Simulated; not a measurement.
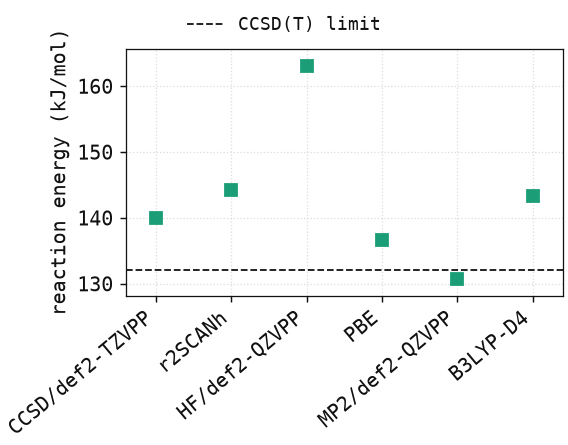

Electronic reaction energy of CH₄BFOS (CSB(O)F) + CH₄ (C) → C₂H₇BOS (CSB(C)O) + HF (F) (SMILES in brackets) at several levels (functionals in def2-TZVPP unless a basis is named), isolated molecules at PBE0-D4 triple-zeta geometries, minima by their frequencies, no zero-point or thermal terms. The line is frozen-core CCSD(T) at the basis limit (MP2 extrapolated from triple and quadruple zeta, plus CCSD(T) less MP2 in a smaller set). No dispersion term is added to r2SCANh and PBE. The distance of CCSD/def2-TZVPP and MP2/def2-QZVPP to the limit includes basis error. The limit lies 4.9 kJ/mol from CCSD(T)/def2-TZVPP, so the line itself is uncertain by a part of that.

What range do the values span, the line included?

Answer. From 130.7 kJ/mol (MP2/def2-QZVPP) to 163.1 kJ/mol (HF/def2-QZVPP).

Give the values.

Answer.
```csv
level,kJ/mol,less CCSD(T) limit
CCSD/def2-TZVPP,139.9,7.9
r2SCANh,144.2,12.2
HF/def2-QZVPP,163.1,31.1
PBE,136.7,4.6
MP2/def2-QZVPP,130.7,−1.3
B3LYP-D4,143.3,11.3
CCSD(T) limit,132.0,0.0
```

Known limits of this run: one conformer of each flexible molecule.
